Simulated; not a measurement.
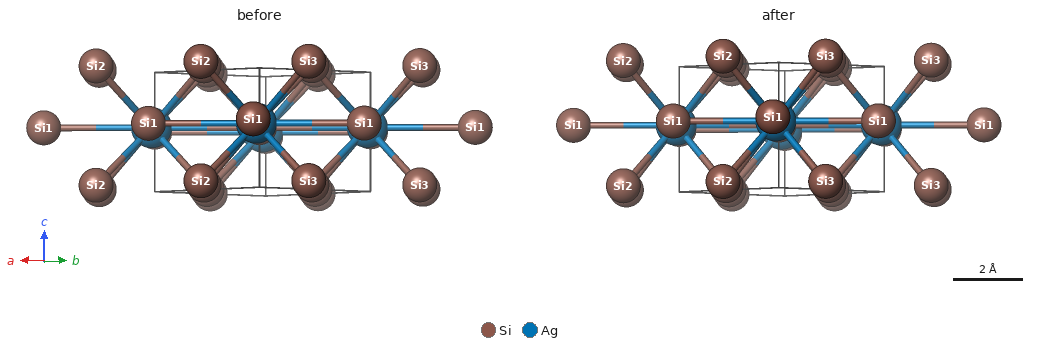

The structure of a crystal of Si₃Ag (a generated structure, set up in P4/mmm) before (left) and after (right) a relaxation, at one scale.

Style: ball-and-stick. Shown: the cell of the calculation, repeated 2 × 2 × 1 with one cell outlined, from a free direction.

Method: DFT PBE, scalar-relativistic, plane waves, PAW; settings changed.

Input
```yaml
crystal:
  lattice:
    - [4.44169542, 0.0, 0.0]
    - [0.0, 4.44169542, 0.0]
    - [0.0, 0.0, 3.47510876]
  atoms:
    - { symbol: Si, position: [0.0, 0.0, 0.5] }
    - { symbol: Si, position: [0.0, 0.5, 0.0] }
    - { symbol: Si, position: [0.5, 0.0, 0.0] }
    - { symbol: Ag, position: [0.5, 0.5, 0.5] }
basis:
  ecutwfc: 420
kpoints:
  mp_grid: { grid: [10, 10, 14], shift: [0.5, 0.5, 0.5] }
hamiltonian:
  xc: pbe
scf:
  occupations: { method: gaussian, width: 0.1 }
output:
  forces: true
  eigenvalues: true
  stress: true
relax:
  adjacent_minimum: "off"
  f_tol: 0.01
  max_steps: 80
  cell: { stress_tol: 0.05 }
```

Run as
```bash
dft run input.yaml --threads 1 --pin off --max-ram 2560MiB --backend cpu --events-out ev --progress --plain --runs-dir out
```

Q: What changed between the two?

A: No atom moves by more than 0.005 Å relative to the cell. The volume changes by −5.1 %, with a = b 4.442 → 4.224 Å (−4.9 %), c 3.475 → 3.646 Å (+4.9 %). Near-neighbour distances that change, for instance: Si1–Ag4 3.141 → 2.987 Å, Si2–Ag4 2.820 → 2.790 Å. Bond angles that change, for instance: Ag4–Si3–Ag4 103.9° → 98.4°, Ag4–Si3–Ag4 76.1° → 81.6°. The space group stays P4/mmm (No. 123). After 4 accepted moves (5 points after the start) the energy has fallen by 0.101 eV per cell of the calculation. All forces vanish by symmetry, so only the cell relaxes. Pressure: −3.70 GPa at the start and 0.03 GPa at the end. At 1 point the geometry stayed and the basis and grid were re-selected for the new cell (energy shift of 0.5 meV per cell of the calculation at most each time). The run took 38 s on 1 thread of Arm Neoverse V2, with other jobs on the host, peak memory 0.41 GiB.
